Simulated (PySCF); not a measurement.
## Electronic structure of C4H12Se4V (V(SeMe)4) (doublet) in real space

The calculation's input:

```
{"job": {"kind": "hepr", "xc": "PBE", "basis": {"default": "x2c-SVPall-2c", "Se": "dyall-v2z", "V": "dyall-v2z"}, "rel": "so"}, "charge": 0, "multiplicity": 2}
V      0.001240    -0.004850     0.001970
Se    -0.044440    -0.014030     2.283400
C      1.231000    -1.464060     2.592210
H      0.863710    -2.361740     2.090930
H      1.308060    -1.633300     3.663540
H      2.199390    -1.168290     2.184440
Se     2.146110     0.026320    -0.777430
C      1.769460    -0.374580    -2.654720
H      1.303460    -1.359690    -2.713760
H      2.707600    -0.366780    -3.204720
H      1.094890     0.390670    -3.043770
Se    -1.015140     1.863970    -0.825780
C     -0.094530     3.199760     0.266270
H     -0.318640     3.005210     1.316610
H     -0.454180     4.185110    -0.020620
H      0.978810     3.118970     0.083110
Se    -1.085010    -1.893680    -0.677060
C     -2.906160    -1.358530    -0.204430
H     -2.937410    -1.145680     0.865860
H     -3.580060    -2.176890    -0.447430
H     -3.168150    -0.467910    -0.778640
```

Command:

```sh
OMP_NUM_THREADS=2 python heavy_run.py task.json out
```

Geometry: GFN2-xTB.

Level of theory: PBE/x2c-SVPall-2c Se:dyall-v2z V:dyall-v2z, SCF density, gas phase, X2C (PySCF).

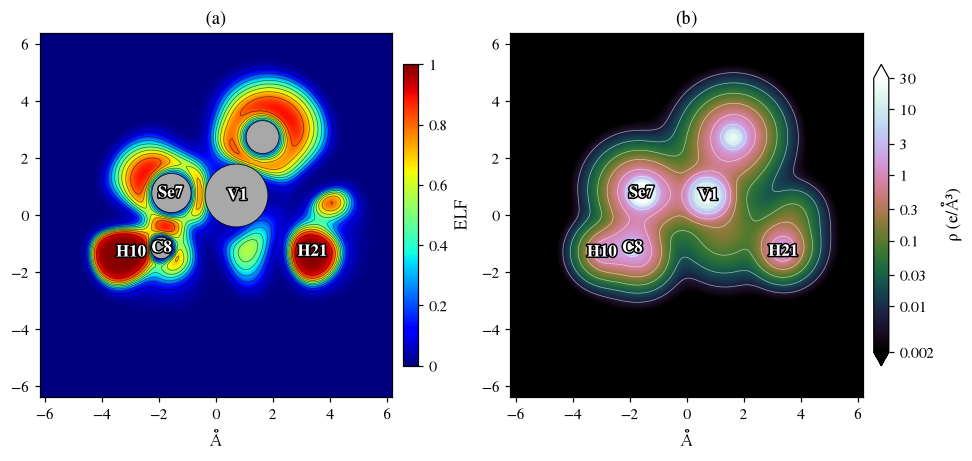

Figure 1. (a) electron localisation function; (b) total electron density on the plane of atoms Se7, C8 and H10. Grey discs cover the atomic cores in the ELF map.

What do the fields say about this system?

The plane passes through V, Se, C and H nuclei. C–Se (1.96 Å): the density is about 0.95 e/Å³ at the midpoint; the ELF peaks at about 0.90 between the atoms, as expected for a covalent bond. V–Se (2.28 Å): the density is about 0.69 e/Å³ at the midpoint; the ELF peaks at about 0.75 in the valence shell of Se, 1.0 Å from its nucleus, and is about 0.60 at the midpoint. C–H (1.09 Å): ρ at the midpoint is about 1.9 e/Å³; the ELF climbs to about 1 towards the hydrogen, as it does in any bond to H; a covalent bond by its length.

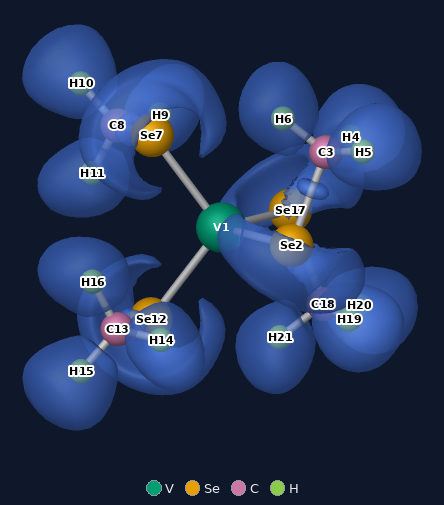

Figure 2. Isosurface of the electron localisation function at 0.8 (blue), seen from one side. Core shells and regions of very low density are left out.

Identify the bonds, lone pairs and shells in this picture.

The surface consists of four regions between bonded C–Se atoms (shared pairs), twelve regions around hydrogen nuclei and four regions wrapped around Se (the valence shell of each).

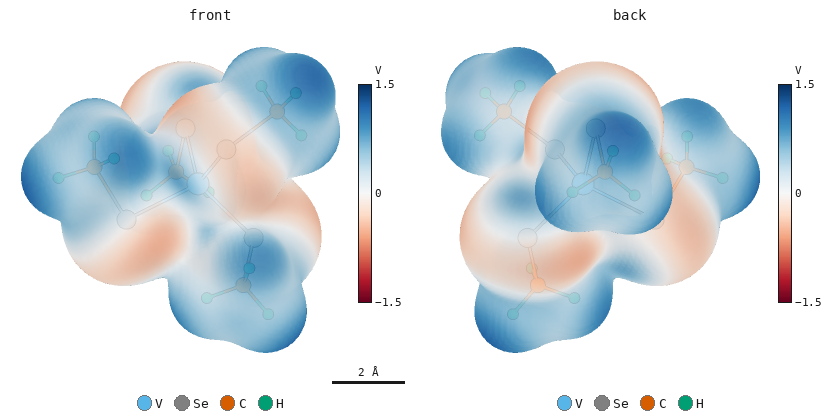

Figure 3. The molecular electrostatic potential painted on the density surface at 0.004 e/bohr³, seen from the front and from behind; the colour scale runs from red (negative) to blue (positive).

Where is the surface potential most negative and most positive?

The most negative region (about −0.5 V) lies over Se2, Se7, Se12 and Se17, the most positive (about +1.2 V) over H5, H10, H15 and H20.

What dipole moment does the calculation give?

Its dipole moment is zero.

The PySCF run behind this (21 atoms in its input) took 13 min on 2 threads of Intel Xeon Platinum 8488C, with a peak memory of 3.4 GiB. The host was shared with other jobs, which can slow a run.
